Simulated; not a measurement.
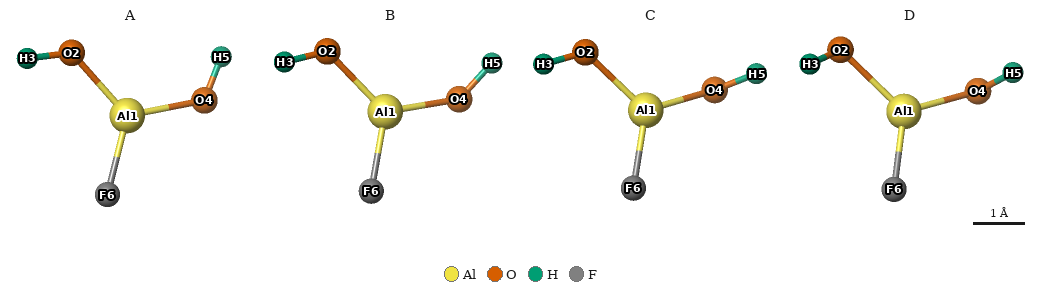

4 geometries from one relaxation of AlH$_{2}$O$_{2}$F, in shuffled order. The picture is a ball-and-stick view, seen at a tilt.

The run prepares the start of a later molecular dynamics calculation, from a guessed geometry.

Level of theory: RKS B3LYP-D4/def2-SVP. (no spin polarisation; force threshold 0.02 eV/Å; at most 40 steps)

Question: Put them in the order of the run, from the start to the converged end.

Answer: D, C, B, A. They are steps 0, 4, 7, 14, at +0.472 eV, +0.112 eV, +0.067 eV relative to the last. After 13 accepted moves (14 points after the start) the energy has fallen by 0.472 eV. Largest force component: 1.9 eV/Å at the start, 0.0051 eV/Å at the end. The line search rejected the trial step at point 12 of the run, counted from 0. The forces were under the threshold at step 11 (counted from 0), but the run went on from there. H5 moves most after the best rigid fit: 0.58 Å. By element the largest moves are H 0.58 Å, O 0.49 Å, F 0.22 Å, Al 0.18 Å. Some distances before and after: Al1–O2 1.780 → 1.692 Å, O2–H3 1.010 → 0.961 Å, Al1–F6 1.690 → 1.658 Å. Among the angles between lasting bonds that change: Al1–O2–H3 109.5° → 125.3°, Al1–O4–H5 109.5° → 124.8°, O4–Al1–F6 120.0° → 117.6°. Among other motions, groups turn about Al1–O4 by about 90°.

A run of the B3LYP-D4/def2-SVP relaxation behind this (6 atoms in its input) took 29 s on one thread of Arm Neoverse V2, with a peak memory of 0.14 GiB. Command: `dft run input.yaml --threads 1 --pin off --max-ram 2048MiB --backend cpu --events-out ev --progress --plain --runs-dir out`. The host was shared with other jobs. The program was a development build.
